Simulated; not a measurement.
# F···C3H3N (SMILES [F-].C=CC#N) (charge −1): what the fields show

Input file:

```
crystal:
  periodic: [false, false, false]
  atoms:
    - {symbol: F, position_ang: [-0.208832, 0.262027, -1.977600]}
    - {symbol: C, position_ang: [-0.345081, 0.660020, -0.519943]}
    - {symbol: C, position_ang: [0.517500, -0.008582, 0.402937]}
    - {symbol: C, position_ang: [0.171032, -1.214350, 0.998553]}
    - {symbol: N, position_ang: [-0.120077, -2.214563, 1.532458]}
    - {symbol: H, position_ang: [-1.405597, 0.465191, -0.345711]}
    - {symbol: H, position_ang: [-0.156749, 1.734534, -0.596429]}
    - {symbol: H, position_ang: [1.547704, 0.315622, 0.505735]}
basis:
  gaussian: {orbitals: "def2-TZVPPD.json"}
total_charge: -1
hamiltonian: {xc: pbe0, dispersion: d4}
output: {orbitals: {seedname: orbitals}}
```

Launched as:

```sh
dft run in.yaml --threads 4 --pin off --events-out ev --progress --plain --max-ram 9574MiB
```

Geometry: PBE0-D4/def2-TZVPD.

Computed with an electronic-structure code, RKS PBE0-D4/def2-TZVPPD.

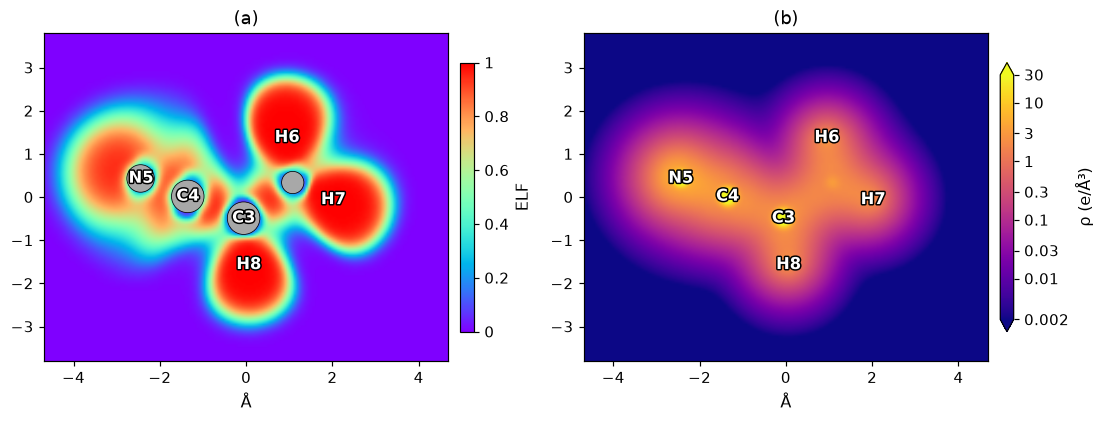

Figure 1. (a) ELF; (b) electron density on the plane of atoms C4, C3 and H8. Grey discs cover the atomic cores in the ELF map.

What do the fields say about this system?

Answer.
- Atoms in the plane: C, N and H.
- C–N (1.17 Å): ρ at the midpoint is about 3.5 e/Å³; the ELF peaks at about 0.85 between the atoms; a short, multiple covalent bond.
- C–C (1.39 Å): ρ at the midpoint is about 2 e/Å³; the ELF peaks at about 0.95 between the atoms; a covalent bond.
- C–H (1.08 Å): ρ is about 1.9 e/Å³ halfway; the ELF climbs to about 1 towards the hydrogen, as it does in any bond to H; a covalent bond by its length.
- The ELF also peaks beside N5, away from the bonds: lone-pair regions.

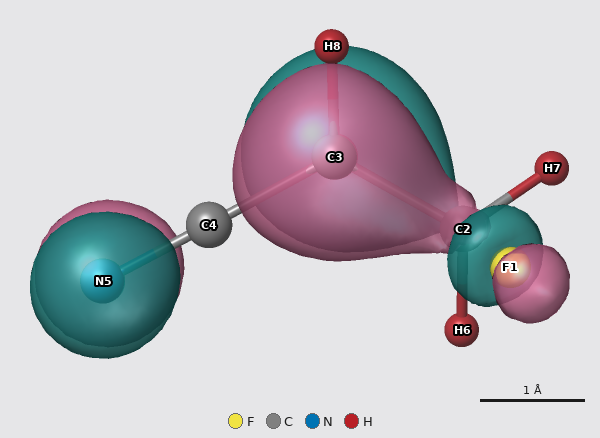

Figure 2. The HOMO at ±0.15 Å⁻³ᐟ² (teal and pink are the two phases), seen across its widest extent.

Where does this orbital lie, and at what energy?

Answer. Its weight (Hirshfeld) is mainly on C3 (about 45 %), N5 (about 25 %), C4 (about 10 %), C2 (about 10 %) and F1 (about 10 %). Its energy is −0.43 eV.

Cost: the PBE0-D4/def2-TZVPPD run behind this (8 atoms in its input) took 2.2 s of wall time on 4 threads of Arm Neoverse V1. The host was shared, and the program was a development build.
